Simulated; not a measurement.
## Single-point calculation, with input and output: AlB$_{32}$N$_{32}$ (charge +2) (part 1 of 2)

AlB$_{32}$N$_{32}$ (defect cell, 65 atoms in the cell, total charge +2), computed with DFT, HSE06, PAW, plane waves (unnamed code).

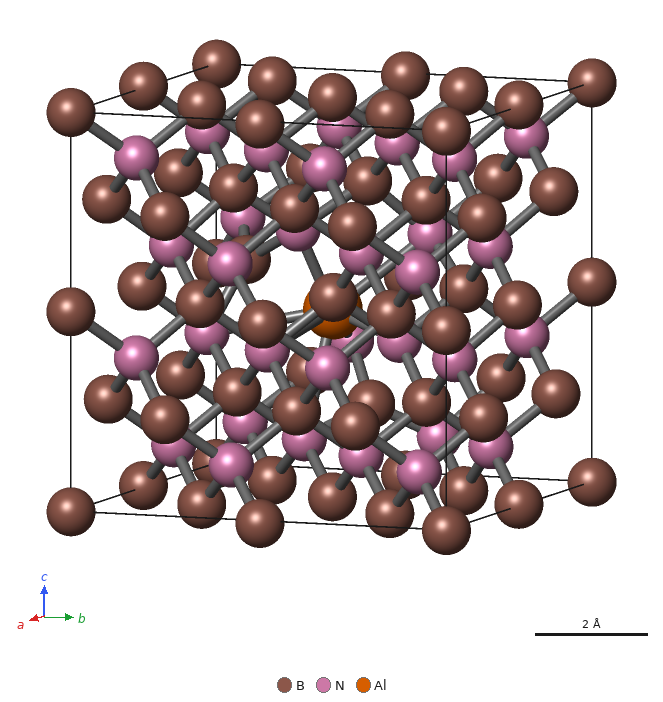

The input geometry (ball-and-stick view of the cell of the calculation, seen slightly off an axis). An atom can appear more than once, as a periodic image.

### The input
```yaml
crystal:
  lattice:
    - [7.211591, 0.000000, 0.000000]
    - [0.000000, 7.211591, 0.000000]
    - [0.000000, 0.000000, 7.211591]
  atoms:
    - { symbol: B, position: [0.997994, 0.000138, 0.998300] }
    - { symbol: B, position: [0.999832, 0.000383, 0.499604] }
    - { symbol: B, position: [0.990090, 0.500213, 0.991642] }
    - { symbol: B, position: [0.986031, 0.505744, 0.490377] }
    - { symbol: B, position: [0.499625, 0.999721, 0.003741] }
    - { symbol: B, position: [0.506223, 0.998312, 0.503537] }
    - { symbol: B, position: [0.500466, 0.503390, 0.999259] }
    - { symbol: B, position: [0.535770, 0.519535, 0.503733], spin: 0.091 }
    - { symbol: B, position: [0.246265, 0.244415, 0.997771] }
    - { symbol: B, position: [0.287035, 0.191612, 0.553177], spin: 0.091 }
    - { symbol: B, position: [0.249681, 0.755946, 0.996310] }
    - { symbol: B, position: [0.253650, 0.757562, 0.502376] }
    - { symbol: B, position: [0.746955, 0.250830, 0.998408] }
    - { symbol: B, position: [0.752656, 0.248686, 0.501441] }
    - { symbol: B, position: [0.749317, 0.752777, 0.999067] }
    - { symbol: B, position: [0.753610, 0.758312, 0.499260] }
    - { symbol: B, position: [0.247665, 0.000571, 0.249897] }
    - { symbol: B, position: [0.250316, 0.995993, 0.756388] }
    - { symbol: B, position: [0.209038, 0.492429, 0.195854], spin: 0.091 }
    - { symbol: B, position: [0.249953, 0.500133, 0.759798] }
    - { symbol: B, position: [0.749167, 0.002600, 0.250293] }
    - { symbol: B, position: [0.752776, 0.999959, 0.751352] }
    - { symbol: B, position: [0.748811, 0.504321, 0.244242] }
    - { symbol: B, position: [0.753494, 0.500665, 0.751890] }
    - { symbol: B, position: [0.987299, 0.246133, 0.239148] }
    - { symbol: B, position: [0.997825, 0.249856, 0.749758] }
    - { symbol: B, position: [0.995496, 0.756723, 0.247884] }
    - { symbol: B, position: [0.000537, 0.750432, 0.748241] }
    - { symbol: B, position: [0.500724, 0.249809, 0.249636], spin: 0.091 }
    - { symbol: B, position: [0.509807, 0.243630, 0.761520] }
    - { symbol: B, position: [0.503620, 0.755379, 0.248151] }
    - { symbol: B, position: [0.501575, 0.753384, 0.753798] }
    - { symbol: N, position: [0.122702, 0.124438, 0.124019] }
    - { symbol: N, position: [0.120155, 0.117201, 0.634394] }
    - { symbol: N, position: [0.115661, 0.638778, 0.110526] }
    - { symbol: N, position: [0.129818, 0.619860, 0.618699] }
    - { symbol: N, position: [0.622959, 0.128075, 0.126889] }
    - { symbol: N, position: [0.629967, 0.124719, 0.627565] }
    - { symbol: N, position: [0.623625, 0.627723, 0.123876] }
    - { symbol: N, position: [0.635112, 0.632921, 0.632352] }
    - { symbol: N, position: [0.368812, 0.377361, 0.122906], spin: 0.091 }
    - { symbol: N, position: [0.386878, 0.367699, 0.649542], spin: 0.091 }
    - { symbol: N, position: [0.374350, 0.876357, 0.127237] }
    - { symbol: N, position: [0.377337, 0.875848, 0.629156] }
    - { symbol: N, position: [0.866321, 0.375817, 0.117374] }
    - { symbol: N, position: [0.875985, 0.376567, 0.622423] }
    - { symbol: N, position: [0.872724, 0.879073, 0.124211] }
    - { symbol: N, position: [0.878208, 0.876350, 0.624934] }
    - { symbol: N, position: [0.379577, 0.122600, 0.378133], spin: 0.091 }
    - { symbol: N, position: [0.376267, 0.122700, 0.881075] }
    - { symbol: N, position: [0.389418, 0.639128, 0.384252], spin: 0.091 }
    - { symbol: N, position: [0.375422, 0.627353, 0.876204] }
    - { symbol: N, position: [0.874495, 0.126245, 0.374625] }
    - { symbol: N, position: [0.874044, 0.126569, 0.875398] }
    - { symbol: N, position: [0.869195, 0.633649, 0.372230] }
    - { symbol: N, position: [0.874536, 0.627241, 0.871784] }
    - { symbol: N, position: [0.088445, 0.394629, 0.337330], spin: 0.091 }
    - { symbol: N, position: [0.122667, 0.375004, 0.875237] }
    - { symbol: N, position: [0.126111, 0.876555, 0.375272] }
    - { symbol: N, position: [0.124967, 0.874408, 0.874535] }
    - { symbol: N, position: [0.627283, 0.379111, 0.376468], spin: 0.091 }
    - { symbol: N, position: [0.626911, 0.376654, 0.877753] }
    - { symbol: N, position: [0.627857, 0.878583, 0.375746] }
    - { symbol: N, position: [0.625558, 0.877390, 0.877156] }
    - { symbol: Al, position: [0.292393, 0.423891, 0.439066], spin: 0.091 }
  symmetry: { detect: false }
kpoints:
  mp_grid: { grid: [1, 1, 1], shift: [0.25, 0.25, 0.25] }
hamiltonian:
  xc: hse06
total_charge: 2
magnetization:
  spin_polarized: true
scf:
  occupations: { method: fermi_dirac, width: 0.01 }
output:
  forces: true
  eigenvalues: true
  populations: true
  charged_corrections: { epsilon: 7.1 }
  eigenstates: { kpoints: [[0.25, 0.25, 0.25]], e_range: [-6.0, 6.0], localisation: true }
```

Run on 1 × NVIDIA H100 80GB HBM3, 4 threads of AMD EPYC, 45 GiB of memory available, shared host.

Run as:
```bash
dft run in.yaml --threads 4 --pin off --max-ram 42750MiB --runs-dir r --events-out ev --progress --plain --backend cuda --devices 0, --max-vram 37GiB
```

### Output
```
Pseudopotentials: kind: paw
Functional definition: HSE06
  parameter a = 0.25
  parameter omega = 0.11/bohr
  exchange = pbe_x - a*pbe_x_sr(omega) + a*exact_x_sr(omega)
  correlation = pbe_c
Crystal: 65 atoms, lattice volume = 375.054 Å³
Basis set: ecut = 420 eV, 7249 PW (Γ), exchange–correlation on 100×100×100 points (8 copies of the dense FFT grid, shifted against one another)
Bands: 195, of which v1, the nominal top of the filled ones, is band 129 counted from 1 (128 counted from 0)
Symmetry: 1 space group operations
k-points: 1
Non-local potential: B, projectors of the file, l = 0: 2, l = 1: 2, l = 2: 1
Non-local potential: N, projectors of the file, l = 0: 2, l = 1: 2, l = 2: 1
Non-local potential: Al, projectors of the file, l = 0: 2, l = 1: 2, l = 2: 1
PAW form: soft (Blöchl's): semilocal exchange-correlation on the pseudo side does not see the compensation charge
PAW frozen core: B, regenerated for the run's functional, and the local potential with it (the file was generated under x = pbe(κ = 0.804, μ = 0.2195149727645171), c = pbe(β = 0.06672455060314922))
PAW frozen core: N, regenerated for the run's functional, and the local potential with it (the file was generated under x = pbe(κ = 0.804, μ = 0.2195149727645171), c = pbe(β = 0.06672455060314922))
PAW frozen core: Al, regenerated for the run's functional, and the local potential with it (the file was generated under x = pbe(κ = 0.804, μ = 0.2195149727645171), c = pbe(β = 0.06672455060314922))
PAW one-centre angular grid: B, 110 points (default); XC on 64 Gauss nodes
PAW one-centre angular grid: N, 110 points (default); XC on 64 Gauss nodes
PAW one-centre angular grid: Al, 110 points (default); XC on 64 Gauss nodes
Initial density: superposition of atomic densities (chi_scale 0.1, normalization cell, long waves kept (reshape's long-wave potential 0.13 eV rms))
Starting moments: Σ|m| = 1.001 μB on 11 of 65 sites
Initial wavefunctions: pseudopotential atomic-orbital guess
Functional: x = pbe(κ = 0.804, μ = 0.2195149727645171), c = pbe(β = 0.06672455060314922), warm-up for x = pbe(κ = 0.804, μ = 0.2195149727645171) + 0.25 (exact − pbe) at short range (hse, ω = 0.20786987370883472 Å⁻¹), c = pbe(β = 0.06672455060314922); HSE06 as pw.x's `hse` composes it (authors' and Libxc's form: `xc: wpbeh`)
iter 1 solved again at ethr=3.01e-2 eV; its pass at ethr=1.00e-1 eV (dr2=7.73e1 eV) is discarded
SCF iter   1: F=—  HF=-17928.877799 eV  |F-HF|=—  |Δ(HF+E_count)|=         —  Δρ=7.95e-2 (↑7.93e-2 ↓7.95e-2)  dr2=7.73e1  dr2_m=1.86e-1  M=0.988 μB ∫|m|=1.029 μB  β_m=0.30  ethr=3.01e-2  ⟨swp⟩=2.0  Hψ=2200  notcnv=0
preconditioner: auto → none  [insulator: Δε(μ)=0.103 eV  Ē_g=18.219 eV  σ=0.010 eV  W_gap=0.99  n_scr=92 (ndim 8)  ℏωp=30.7 eV  f_vac=0.000  D(μ)=1.16/eV (n_scr^D=0)]
SCF iter   2: F=—  HF=-17907.120086 eV  |F-HF|=—  |Δ(HF+E_count)|=    2.18e1  Δρ=4.00e-2 (↑3.99e-2 ↓4.00e-2)  dr2=1.65e1  dr2_m=8.78e-2  M=1.000 μB ∫|m|=1.037 μB  β_m=0.30  ethr=3.01e-2  ⟨swp⟩=2.0  Hψ=780  notcnv=0
SCF iter   3: F=—  HF=-17903.538384 eV  |F-HF|=—  |Δ(HF+E_count)|=    3.58e0  Δρ=2.06e-2 (↑2.06e-2 ↓2.04e-2)  dr2=3.16e0  dr2_m=4.48e-2  M=1.000 μB ∫|m|=1.044 μB  β_m=0.30  ethr=6.43e-3  ⟨swp⟩=6.0  Hψ=1088  notcnv=0
SCF iter   4: F=—  HF=-17903.131101 eV  |F-HF|=—  |Δ(HF+E_count)|=   4.07e-1  Δρ=7.54e-3 (↑7.24e-3 ↓7.54e-3)  dr2=6.28e-1  dr2_m=2.70e-2  M=1.000 μB ∫|m|=1.053 μB  β_m=0.30  ethr=1.23e-3  ⟨swp⟩=3.5  Hψ=1080  notcnv=0
iter 5 solved again at ethr=1.10e-5 eV; its pass at ethr=2.44e-4 eV (dr2=2.82e-2 eV) is discarded
SCF iter   5: F=—  HF=-17902.954868 eV  |F-HF|=—  |Δ(HF+E_count)|=   1.76e-1  Δρ=2.79e-3 (↑2.77e-3 ↓2.79e-3)  dr2=2.70e-2  dr2_m=1.52e-2  M=1.000 μB ∫|m|=1.061 μB  β_m=0.30  ethr=1.10e-5  ⟨swp⟩=5.0  Hψ=1873  notcnv=0  defer=8
SCF iter   6: F=—  HF=-17902.966835 eV  |F-HF|=—  |Δ(HF+E_count)|=   1.20e-2  Δρ=1.74e-3 (↑1.74e-3 ↓1.70e-3)  dr2=2.35e-3  dr2_m=8.96e-3  M=1.000 μB ∫|m|=1.068 μB  β_m=0.30  ethr=1.05e-5  ⟨swp⟩=6.0  Hψ=926  notcnv=0  defer=3
SCF iter   7: F=—  HF=-17902.974649 eV  |F-HF|=—  |Δ(HF+E_count)|=   7.81e-3  Δρ=1.27e-3 (↑1.27e-3 ↓1.23e-3)  dr2=1.24e-4  dr2_m=5.32e-3  M=1.000 μB ∫|m|=1.075 μB  β_m=0.30  ethr=9.16e-7  ⟨swp⟩=5.5  Hψ=1079  notcnv=0
Mixer restart at iter 7: flushing history
spin-set hold released at iteration 7 (site moments contracting): the magnetisation degrees of freedom join the quasi-Newton model from the next iteration; the mixer history was flushed
SCF iter   8: F=—  HF=-17902.979311 eV  |F-HF|=—  |Δ(HF+E_count)|=   4.66e-3  Δρ=9.71e-4 (↑9.71e-4 ↓9.46e-4)  dr2=5.38e-5  dr2_m=3.13e-3  M=1.000 μB ∫|m|=1.080 μB  β_m=0.65  ethr=4.84e-8  ⟨swp⟩=4.5  Hψ=958  notcnv=0
SCF iter   9: F=-17902.986038 eV  HF=-17902.986100 eV  |F-HF|=6.12e-5  |Δ(HF+E_count)|=   6.79e-3  Δρ=8.74e-5 (↑8.74e-5 ↓8.62e-5)  dr2=8.41e-5  dr2_m=1.41e-5  M=1.000 μB ∫|m|=1.100 μB  ethr=2.09e-8  ⟨swp⟩=6.0  Hψ=1509  notcnv=0
SCF 1 stopped early in 9 iterations: F = -17902.986038 eV  dr2 = 8.41e-5
  greatest PAW one-centre occupation: 0.807 electrons in one spin orbital (limit 2), on the N atom at site 56 (counted from 0), in its partial waves of l = 0
Initial density: handed on by an earlier stage of this run
Starting moments: Σ|m| = 1.001 μB on 11 of 65 sites; this step starts from the density that it was given
Initial wavefunctions: those handed on with the density
Functional: x = pbe(κ = 0.804, μ = 0.2195149727645171) + 0.25 (exact − pbe) at short range (hse, ω = 0.20786987370883472 Å⁻¹), c = pbe(β = 0.06672455060314922); HSE06 as pw.x's `hse` composes it (authors' and Libxc's form: `xc: wpbeh`)
Exchange kernel: α = 0.2500, screened, ω = 0.2079 Å⁻¹, Wigner–Seitz truncation, v(0) = 710.6192 eV·Å³, q-mesh 1×1×1, nearest image of the exchange supercell L = 7.21 Å, pair-density grid 36×36×36, without the augmentation charges, whose exchange is taken in its separable form (sized by the pseudopotential files, 50×50×50 at the most)
Frozen-core exchange: fock
SCF iter   1: F=—  HF=-17909.225712 eV  |F-HF|=—  |Δ(HF+E_count)|=         —  Δρ=4.52e-3 (↑4.52e-3 ↓4.47e-3)  dr2=1.47e-1  dr2_m=7.08e-4  M=1.000 μB ∫|m|=1.127 μB  β_m=0.30  ethr=3.27e-7  ⟨swp⟩=10.0  Hψ=2420  notcnv=0
preconditioner: auto → none  [insulator: Δε(μ)=2.259 eV  Ē_g=20.109 eV  σ=0.010 eV  W_gap=1.00  n_scr=92 (ndim 8)  ℏωp=30.7 eV  f_vac=0.000  D(μ)=0.00/eV (n_scr^D=0)]
SCF iter   2: F=—  HF=-17909.265128 eV  |F-HF|=—  |Δ(HF+E_count)|=   3.94e-2  Δρ=3.37e-3 (↑3.37e-3 ↓3.33e-3)  dr2=7.35e-2  dr2_m=6.49e-4  M=1.000 μB ∫|m|=1.130 μB  β_m=0.56  ethr=3.27e-7  ⟨swp⟩=6.0  Hψ=1595  notcnv=0
SCF iter   3: F=—  HF=-17909.233378 eV  |F-HF|=—  |Δ(HF+E_count)|=   3.18e-2  Δρ=7.85e-4 (↑7.85e-4 ↓7.79e-4)  dr2=8.34e-3  dr2_m=4.90e-5  M=1.000 μB ∫|m|=1.136 μB  β_m=0.56  ethr=3.27e-7  ⟨swp⟩=6.0  Hψ=1637  notcnv=0
SCF iter   4: F=—  HF=-17909.230069 eV  |F-HF|=—  |Δ(HF+E_count)|=   3.31e-3  Δρ=2.08e-4 (↑2.08e-4 ↓2.08e-4)  dr2=4.69e-4  dr2_m=2.02e-5  M=1.000 μB ∫|m|=1.135 μB  β_m=0.58  ethr=3.27e-7  ⟨swp⟩=5.0  Hψ=1336  notcnv=0
SCF iter   5: F=—  HF=-17909.230026 eV  |F-HF|=—  |Δ(HF+E_count)|=   4.25e-5  Δρ=1.08e-4 (↑1.06e-4 ↓1.08e-4)  dr2=1.87e-4  dr2_m=5.79e-6  M=1.000 μB ∫|m|=1.136 μB  β_m=0.52  ethr=1.77e-7  ⟨swp⟩=5.0  Hψ=887  notcnv=0
SCF iter   6: F=-17909.229946 eV  HF=-17909.229965 eV  |F-HF|=1.87e-5  |Δ(HF+E_count)|=   6.13e-5  Δρ=5.22e-5 (↑5.22e-5 ↓5.17e-5)  dr2=2.68e-5  dr2_m=2.31e-6  M=1.000 μB ∫|m|=1.136 μB  ethr=7.01e-8  ⟨swp⟩=5.0  Hψ=674  notcnv=0
SCF 2 stopped early in 6 iterations: F = -17909.229946 eV  dr2 = 2.68e-5
  Residual-converged pass: ⟨swp⟩=4.0  Hψ=928  notcnv=0  max |occ|·‖R‖ = 6.5e-6 eV (tolerance 6.7e-6 eV)  dr2=2.56e-5  dr2_m=2.36e-6  dr2_onsite=1.24e-6  max |Δocc| = 0.0e0
  greatest PAW one-centre occupation: 0.810 electrons in one spin orbital (limit 2), on the N atom at site 56 (counted from 0), in its partial waves of l = 0
hybrid outer 1: dexx = +7.777e-2 eV, tail = 1.09e-4 eV
SCF iter   1: F=—  HF=-17909.228641 eV  |F-HF|=—  |Δ(HF+E_count)|=         —  Δρ=1.48e-5 (↑1.38e-5 ↓1.48e-5)  dr2=2.20e-6  dr2_m=2.64e-7  M=1.000 μB ∫|m|=1.136 μB  β_m=0.30  ethr=2.12e-7  ⟨swp⟩=6.0  Hψ=961  notcnv=0
preconditioner: auto → none  [insulator: Δε(μ)=2.371 eV  Ē_g=20.108 eV  σ=0.010 eV  W_gap=1.00  n_scr=92 (ndim 8)  ℏωp=30.7 eV  f_vac=0.000  D(μ)=0.00/eV (n_scr^D=0)]
SCF iter   2: F=—  HF=-17909.228643 eV  |F-HF|=—  |Δ(HF+E_count)|=   2.00e-6  Δρ=1.13e-5 (↑1.10e-5 ↓1.13e-5)  dr2=5.50e-7  dr2_m=1.98e-7  M=1.000 μB ∫|m|=1.136 μB  β_m=0.36  ethr=7.83e-10  ⟨swp⟩=6.0  Hψ=893  notcnv=0
SCF iter   3: F=—  HF=-17909.228643 eV  |F-HF|=—  |Δ(HF+E_count)|=   1.38e-7  Δρ=7.48e-6 (↑7.48e-6 ↓7.41e-6)  dr2=1.54e-7  dr2_m=1.09e-7  M=1.000 μB ∫|m|=1.136 μB  β_m=0.53  ethr=2.05e-10  ⟨swp⟩=6.0  Hψ=786  notcnv=0
SCF iter   4: F=—  HF=-17909.228643 eV  |F-HF|=—  |Δ(HF+E_count)|=   1.02e-7  Δρ=3.38e-6 (↑3.13e-6 ↓3.38e-6)  dr2=3.83e-8  dr2_m=2.42e-8  M=1.000 μB ∫|m|=1.137 μB  β_m=0.61  ethr=5.92e-11  ⟨swp⟩=6.0  Hψ=1055  notcnv=0
SCF iter   5: F=—  HF=-17909.228643 eV  |F-HF|=—  |Δ(HF+E_count)|=   2.19e-8  Δρ=1.04e-6 (↑1.04e-6 ↓1.00e-6)  dr2=1.64e-8  dr2_m=2.02e-9  M=1.000 μB ∫|m|=1.137 μB  β_m=0.57  ethr=1.45e-11  ⟨swp⟩=7.0  Hψ=1025  notcnv=0
SCF iter   6: F=—  HF=-17909.228643 eV  |F-HF|=—  |Δ(HF+E_count)|=   3.99e-9  Δρ=4.54e-7 (↑4.54e-7 ↓3.80e-7)  dr2=1.17e-9  dr2_m=2.42e-10  M=1.000 μB ∫|m|=1.137 μB  β_m=0.60  ethr=6.24e-12  ⟨swp⟩=5.5  Hψ=753  notcnv=0  defer=2
SCF iter   7: F=-17909.228643 eV  HF=-17909.228643 eV  |F-HF|=1.20e-10  |Δ(HF+E_count)|=  1.02e-10  Δρ=1.98e-7 (↑1.98e-7 ↓1.94e-7)  dr2=2.10e-10  dr2_m=5.13e-11  M=1.000 μB ∫|m|=1.137 μB  ethr=1.80e-12 (applied; sched 1.00e-12)  ⟨swp⟩=2.0  Hψ=647  notcnv=0
SCF 3 converged in 7 iterations: F = -17909.228643 eV  dr2 = 2.10e-10
  Residual-converged pass: ⟨swp⟩=3.0  Hψ=764  notcnv=0  max |occ|·‖R‖ = 2.5e-7 eV (tolerance 2.7e-7 eV)  dr2=2.29e-10  dr2_m=5.48e-11  dr2_onsite=2.25e-11  max |Δocc| = 0.0e0
```

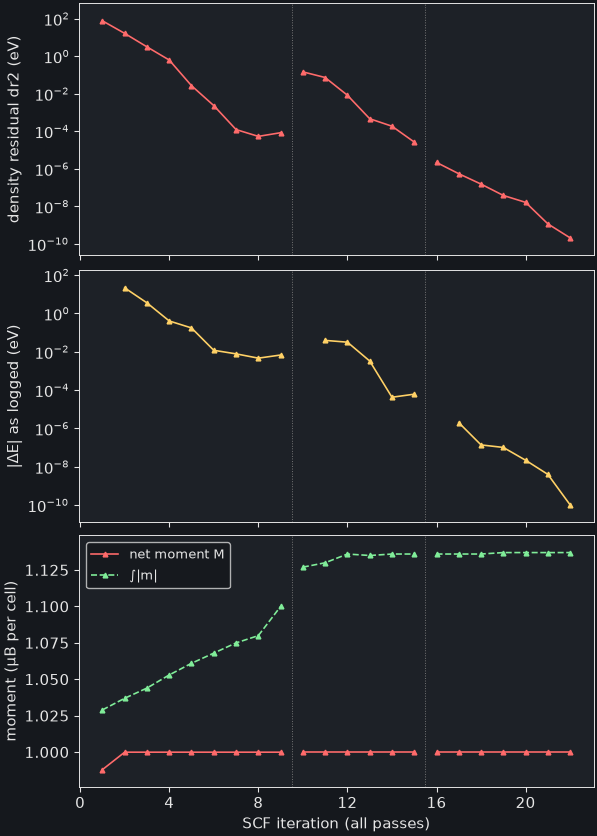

Convergence of the self-consistent field: density residual dr2, size of the energy change and magnetic moment against the SCF iteration. The run starts with a semilocal functional; after that each stretch between dotted lines is one SCF of the hybrid functional between two exact rebuilds of the exchange operator by the outer loop. Early passes are stopped at a loose threshold. The passes take 9, 6 and 7 iterations. The net moment stays at 1.0 μB per cell.

Timing: the HSE06 single point behind this (65 atoms in its input) needed 15 s of wall time on one NVIDIA H100 GPU, with 4 threads of AMD EPYC 7R13. The machine was shared with other jobs. The unnamed code was a development build.
